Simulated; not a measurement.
## Geometry relaxation of CF3O2S (charge −1)

System: CF3O2S, charge −1.
Method: B3LYP/def2-SVP, RKS.

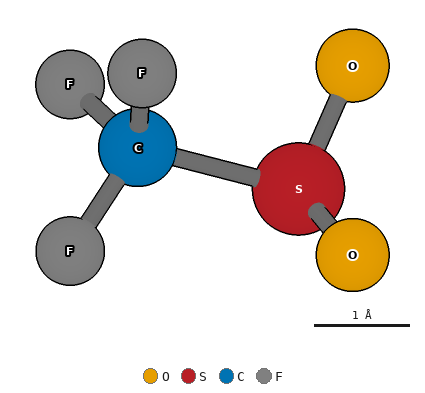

*The input geometry (ball-and-stick view, seen at a tilt).*

Input file
```yaml
crystal:
  periodic: [false, false, false]
  atoms:
    - {symbol: O, position_ang: [-0.452120, -1.793850, 0.534600]}
    - {symbol: S, position_ang: [0.514500, -0.855220, 0.007850]}
    - {symbol: O, position_ang: [1.622110, -0.542800, 0.884460]}
    - {symbol: C, position_ang: [-0.440870, 0.732840, -0.006730]}
    - {symbol: F, position_ang: [-0.854330, 1.079580, 1.221330]}
    - {symbol: F, position_ang: [0.292430, 1.753940, -0.474640]}
    - {symbol: F, position_ang: [-1.534870, 0.651830, -0.778680]}
basis:
  gaussian: {orbitals: def2-SVP}
total_charge: -1
hamiltonian: {xc: {name: B3LYP}}
relax: {}
```

Launch command:
```bash
dft run input.yaml --threads 8 --pin off --max-ram 17400MiB --events-out events.jsonl --progress --plain --runs-dir runs
```

Log
```
The last accepted step is kept in runs//last_step.txt (removed where the run ends without a failure and the disk answers)
Functional definition: B3LYP
  name "B3LYP"
  parameter a0 = 0.2
  parameter ax = 0.72
  parameter ac = 0.81
  exchange = (1 - a0 - ax)*slater_x + ax*b88_x + a0*exact_x
  correlation = (1 - ac)*vwn_rpa_c + ac*lyp_c
1042 factors; integrals over basis functions are off by at most 2.0e-4 eV
mean field evaluation 1: about -24093.4643 eV, gradient 7.1e1 eV
mean field evaluation 2: about -24052.7806 eV, gradient 1.6e2 eV
mean field evaluation 4: about -24102.5294 eV, gradient 4.7e0 eV
mean field evaluation 8: about -24102.6295 eV, gradient 9.8e-2 eV
mean field evaluation 16: about -24102.6295 eV, gradient 2.0e-5 eV
mean field -24102.62949584 eV, -885.7552966230 hartree, gradient 2.0e-5 eV, S^2 0.000000; 0 other end points of the search recorded, 0 dependent functions left out
the calculation of the forces begins
reference -24102.62963209 eV, -885.7553016301 hartree; 33, 33 occupied and 69, 69 virtual orbitals, 1042 factors
relax step   1: F+E_penalty+E_count = -24102.62949584 eV  Δ(F+E_penalty+E_count) = +0.000e0 eV  max|allowed force component| = 5.318e0 eV/Å  Δτ_max = 0.0000 Å  (28 SCF iters, accepted)
these checks for a lower state are left out or cut short: starts, cluster_reference, orbital_swaps, neighbouring_geometries, increment
1042 factors; integrals over basis functions are off by at most 2.2e-4 eV
mean field -24102.94174002 eV, -885.7667713850 hartree, gradient 2.5e-5 eV, S^2 0.000000; 0 other end points of the search recorded, 0 dependent functions left out
the calculation of the forces begins
reference -24102.94187371 eV, -885.7667762982 hartree; 33, 33 occupied and 69, 69 virtual orbitals, 1042 factors
relax step   2: F+E_penalty+E_count = -24102.94174002 eV  Δ(F+E_penalty+E_count) = -3.122e-1 eV  max|allowed force component| = 1.771e0 eV/Å  Δτ_max = 0.0651 Å  (30 SCF iters, accepted)
these checks for a lower state are left out or cut short: starts, cluster_reference, orbital_swaps, neighbouring_geometries, increment
1042 factors; integrals over basis functions are off by at most 2.4e-4 eV
mean field -24103.04383457 eV, -885.7705232904 hartree, gradient 8.3e-6 eV, S^2 0.000000; 0 other end points of the search recorded, 0 dependent functions left out
the calculation of the forces begins
reference -24103.04396985 eV, -885.7705282622 hartree; 33, 33 occupied and 69, 69 virtual orbitals, 1042 factors
relax step   3: F+E_penalty+E_count = -24103.04383457 eV  Δ(F+E_penalty+E_count) = -1.021e-1 eV  max|allowed force component| = 2.979e-1 eV/Å  Δτ_max = 0.0517 Å  (32 SCF iters, accepted)
these checks for a lower state are left out or cut short: starts, cluster_reference, orbital_swaps, neighbouring_geometries, increment
1042 factors; integrals over basis functions are off by at most 2.4e-4 eV
mean field evaluation 32: about -24102.9887 eV, gradient 1.4e0 eV
mean field -24103.04853992 eV, -885.7706962091 hartree, gradient 8.6e-6 eV, S^2 0.000000; 0 other end points of the search recorded, 0 dependent functions left out
the calculation of the forces begins
reference -24103.04867517 eV, -885.7707011792 hartree; 33, 33 occupied and 69, 69 virtual orbitals, 1042 factors
relax step   4: F+E_penalty+E_count = -24103.04853992 eV  Δ(F+E_penalty+E_count) = -4.705e-3 eV  max|allowed force component| = 1.917e-1 eV/Å  Δτ_max = 0.0179 Å  (32 SCF iters, accepted)
these checks for a lower state are left out or cut short: starts, cluster_reference, orbital_swaps, neighbouring_geometries, increment
1042 factors; integrals over basis functions are off by at most 2.4e-4 eV
mean field -24103.04952404 eV, -885.7707323746 hartree, gradient 8.6e-6 eV, S^2 0.000000; 0 other end points of the search recorded, 0 dependent functions left out
the calculation of the forces begins
reference -24103.04965976 eV, -885.7707373625 hartree; 33, 33 occupied and 69, 69 virtual orbitals, 1042 factors
relax step   5: F+E_penalty+E_count = -24103.04952404 eV  Δ(F+E_penalty+E_count) = -9.841e-4 eV  max|allowed force component| = 4.789e-2 eV/Å  Δτ_max = 0.0114 Å  (33 SCF iters, accepted)
these checks for a lower state are left out or cut short: starts, cluster_reference, orbital_swaps, neighbouring_geometries, increment
1042 factors; integrals over basis functions are off by at most 2.4e-4 eV
mean field -24103.04964592 eV, -885.7707368539 hartree, gradient 8.8e-6 eV, S^2 0.000000; 0 other end points of the search recorded, 0 dependent functions left out
the calculation of the forces begins
reference -24103.04978162 eV, -885.7707418404 hartree; 33, 33 occupied and 69, 69 virtual orbitals, 1042 factors
relax step   6: F+E_penalty+E_count = -24103.04964592 eV  Δ(F+E_penalty+E_count) = -1.219e-4 eV  max|allowed force component| = 2.031e-2 eV/Å  Δτ_max = 0.0016 Å  (25 SCF iters, accepted)
these checks for a lower state are left out or cut short: starts, cluster_reference, orbital_swaps, neighbouring_geometries, increment
1042 factors; integrals over basis functions are off by at most 2.4e-4 eV
mean field -24103.04965835 eV, -885.7707373105 hartree, gradient 1.8e-5 eV, S^2 0.000000; 0 other end points of the search recorded, 0 dependent functions left out
the calculation of the forces begins
reference -24103.04979404 eV, -885.7707422971 hartree; 33, 33 occupied and 69, 69 virtual orbitals, 1042 factors
relax step   7: F+E_penalty+E_count = -24103.04965835 eV  Δ(F+E_penalty+E_count) = -1.243e-5 eV  max|allowed force component| = 9.036e-3 eV/Å  Δτ_max = 0.0012 Å  (24 SCF iters, accepted)
1042 factors; integrals over basis functions are off by at most 2.4e-4 eV
mean field evaluation 64: about -24102.9931 eV, gradient 1.5e0 eV
```

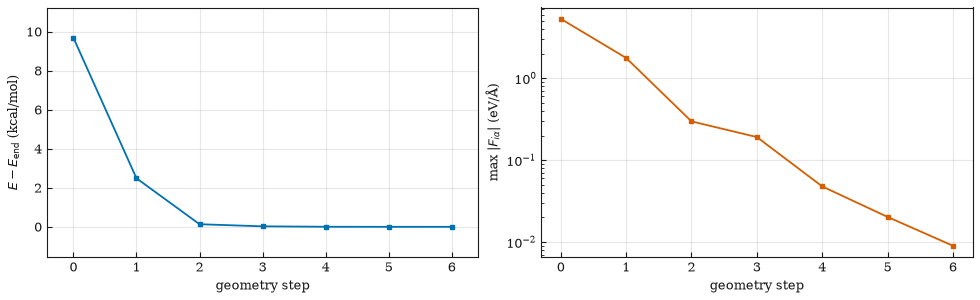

*Progress of the relaxation, step by step (the first geometry is step 0 here and step 1 in the log).*

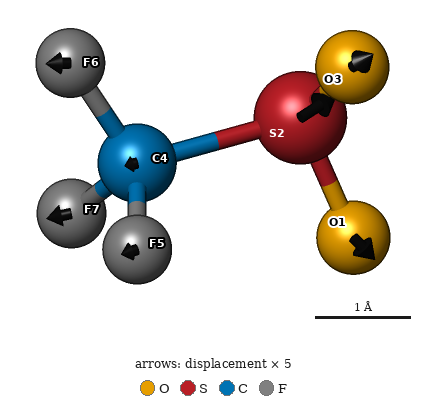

*The starting structure with the displacements as black arrows, magnified 5 times (ball-and-stick view, seen at a tilt). The two geometries are laid on each other by the best rigid fit.*

The largest move after the best rigid fit is that of S2, 0.11 Å. Largest moves by element: S 0.11 Å, O 0.07 Å, F 0.05 Å, C 0.03 Å. Among the contacts that change: S2–C4 1.853 → 1.982 Å, O1–S2 1.447 → 1.513 Å, C4–F6 1.341 → 1.360 Å, C4–F5 1.341 → 1.347 Å. Among the angles that change: O1–S2–C4 102.4° → 98.9°. Over 6 geometry steps the energy falls by 9.69 kcal/mol. Largest force component: 5.3 eV/Å at the start, 0.009 eV/Å at the end. (Atoms are counted from 1 in the order of the input.)

```
mean field -24103.04965835 eV, -885.7707373105 hartree, gradient 1.8e-5 eV, S^2 0.000000; 1 other end points of the search recorded, 0 dependent functions left out
the calculation of the forces begins
reference -24103.04979404 eV, -885.7707422971 hartree; 33, 33 occupied and 69, 69 virtual orbitals, 1042 factors
Total energy: -24103.04979404 eV, -885.7707422971 hartree
Atom 0 at    -0.480160    -1.853537     0.559053 Å, force     0.005271     0.002968     0.004922 eV/Å
Atom 1 at     0.570282    -0.937811    -0.029553 Å, force     0.002271    -0.001266    -0.009036 eV/Å
Atom 2 at     1.680776    -0.550277     0.921796 Å, force    -0.005966    -0.003947     0.002969 eV/Å
Atom 3 at    -0.455557     0.757607    -0.008932 Å, force    -0.004384     0.007105     0.001761 eV/Å
Atom 4 at    -0.874596     1.111770     1.221715 Å, force     0.000967    -0.001398    -0.001791 eV/Å
Atom 5 at     0.272559     1.803693    -0.484382 Å, force    -0.001928    -0.003451     0.000083 eV/Å
Atom 6 at    -1.566454     0.694876    -0.791507 Å, force     0.003769    -0.000010     0.001092 eV/Å
Dipole moment:    -0.312166     0.649770    -0.474763 e Å
```

Trajectory as extended XYZ (Å, eV, eV/Å), 7 frames, from step=1 to step=7
```
7
Properties=species:S:1:pos:R:3:forces:R:3 step=1 energy=-24102.62950
O    -0.4521   -1.7938    0.5346   -3.0128  -2.3498   1.8448
S     0.5145   -0.8552    0.0078    0.9913  -0.1572  -5.3176
O     1.6221   -0.5428    0.8845    2.9040   1.2196   2.8423
C    -0.4409    0.7328   -0.0067   -0.2923   0.2439   0.8586
F    -0.8543    1.0796    1.2213   -0.3600   0.4412   0.5646
F     0.2924    1.7539   -0.4746    0.2903   0.5453  -0.3288
F    -1.5349    0.6518   -0.7787   -0.5205   0.0570  -0.4639
7
Properties=species:S:1:pos:R:3:forces:R:3 step=2 energy=-24102.94174
O    -0.4811   -1.7899    0.5413   -1.3477  -1.3172   0.7264
S     0.5448   -0.8935   -0.0352    0.2367   0.1017  -1.7710
O     1.6298   -0.5167    0.8972    1.5540   0.4333   1.2154
C    -0.4383    0.7253    0.0048   -0.2768   0.4112   0.1692
F    -0.8645    1.0935    1.2317    0.0227  -0.0408   0.0098
F     0.2922    1.7552   -0.4736    0.1834   0.3736  -0.1288
F    -1.5361    0.6526   -0.7779   -0.3723   0.0382  -0.2210
7
Properties=species:S:1:pos:R:3:forces:R:3 step=3 energy=-24103.04384
O    -0.4854   -1.8392    0.5565   -0.1076  -0.0348   0.0285
S     0.5586   -0.9173   -0.0320    0.1903  -0.2763  -0.1410
O     1.6707   -0.5386    0.9197    0.0703   0.0725   0.0582
C    -0.4481    0.7454   -0.0092   -0.2064   0.2979   0.1597
F    -0.8667    1.0991    1.2240    0.0250  -0.0264  -0.0552
F     0.2781    1.7928   -0.4822    0.0135  -0.0169  -0.0252
F    -1.5603    0.6842   -0.7884    0.0148  -0.0160  -0.0251
7
Properties=species:S:1:pos:R:3:forces:R:3 step=4 energy=-24103.04854
O    -0.4860   -1.8439    0.5588    0.0561   0.0050  -0.0652
S     0.5680   -0.9322   -0.0351   -0.0120  -0.0337   0.1917
O     1.6746   -0.5406    0.9225   -0.0129  -0.0367  -0.0770
C    -0.4523    0.7521   -0.0085   -0.0337   0.0603  -0.0144
F    -0.8694    1.1034    1.2239    0.0172  -0.0170  -0.0424
F     0.2756    1.7983   -0.4835   -0.0107   0.0090   0.0032
F    -1.5636    0.6892   -0.7899   -0.0039   0.0131   0.0042
7
Properties=species:S:1:pos:R:3:forces:R:3 step=5 energy=-24103.04952
O    -0.4803   -1.8537    0.5594    0.0274   0.0400  -0.0244
S     0.5693   -0.9357   -0.0302    0.0183  -0.0438   0.0479
O     1.6805   -0.5504    0.9230   -0.0407  -0.0011  -0.0360
C    -0.4559    0.7583   -0.0092    0.0219  -0.0360  -0.0004
F    -0.8731    1.1100    1.2218   -0.0143   0.0200   0.0129
F     0.2726    1.8033   -0.4850   -0.0030   0.0124   0.0006
F    -1.5663    0.6945   -0.7915   -0.0096   0.0085  -0.0007
7
Properties=species:S:1:pos:R:3:forces:R:3 step=6 energy=-24103.04965
O    -0.4797   -1.8534    0.5592    0.0032   0.0070  -0.0080
S     0.5701   -0.9371   -0.0302    0.0038  -0.0108   0.0160
O     1.6800   -0.5507    0.9226   -0.0055   0.0017  -0.0096
C    -0.4558    0.7580   -0.0090    0.0134  -0.0203  -0.0063
F    -0.8738    1.1112    1.2217   -0.0075   0.0090   0.0120
F     0.2723    1.8035   -0.4848    0.0030   0.0107  -0.0009
F    -1.5663    0.6948   -0.7913   -0.0104   0.0027  -0.0032
7
Properties=species:S:1:pos:R:3:forces:R:3 step=7 energy=-24103.04966
O    -0.4802   -1.8535    0.5591    0.0053   0.0030   0.0049
S     0.5703   -0.9378   -0.0296    0.0023  -0.0013  -0.0090
O     1.6808   -0.5503    0.9218   -0.0060  -0.0039   0.0030
C    -0.4556    0.7576   -0.0089   -0.0044   0.0071   0.0018
F    -0.8746    1.1118    1.2217    0.0010  -0.0014  -0.0018
F     0.2726    1.8037   -0.4844   -0.0019  -0.0035   0.0001
F    -1.5665    0.6949   -0.7915    0.0038   0.0000   0.0011
```

Results in brief

- outcome: converged
- total energy: −885.770742 hartree
- basis functions: 102
- largest force: 0.009 eV/Å
- SCF solution under orbital rotations: stable
- hardware: 8 threads of Arm Neoverse V2, 24 GiB of memory available, shared host
- wall time: 5.7 s (CPU time 38 s)
- peak memory: 0.24 GiB
